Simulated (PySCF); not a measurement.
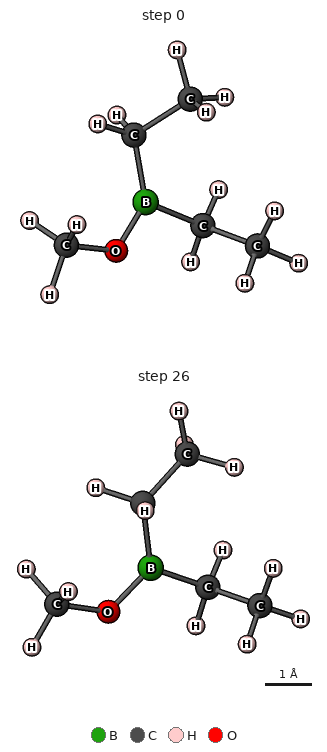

The structure of C₅H₁₃BO before (top) and after (bottom) a relaxation, at one scale.

Style: ball-and-stick. Shown from a free direction.

The start comes from GFN2-xTB. Its atoms were then displaced at random by about 0.03 Å.

These are results of PBE0-D3(BJ)/def2-SVP geometry optimisation, gas phase in PySCF, not measurements. 

Question: Summarise the run.

Answer: An H atom moves most after the best rigid fit: 1.45 Å. Largest moves by element: H 1.45 Å, C 0.50 Å, O 0.27 Å, B 0.15 Å. Some distances before and after: B–C 1.697 → 1.579 Å, C–H 1.025 → 1.101 Å, C–H 1.169 → 1.102 Å, B–C 1.520 → 1.585 Å. Among the angles between lasting bonds that change: C–B–O 131.8° → 120.4°, B–C–H 116.0° → 106.4°, C–B–O 107.2° → 115.5°. Among other motions, groups turn about B–C by about 60°. The energy falls by 82.1 kJ/mol in 26 geometry steps. Cost: 5 min on 1 thread of Arm Neoverse V1 (shared host).
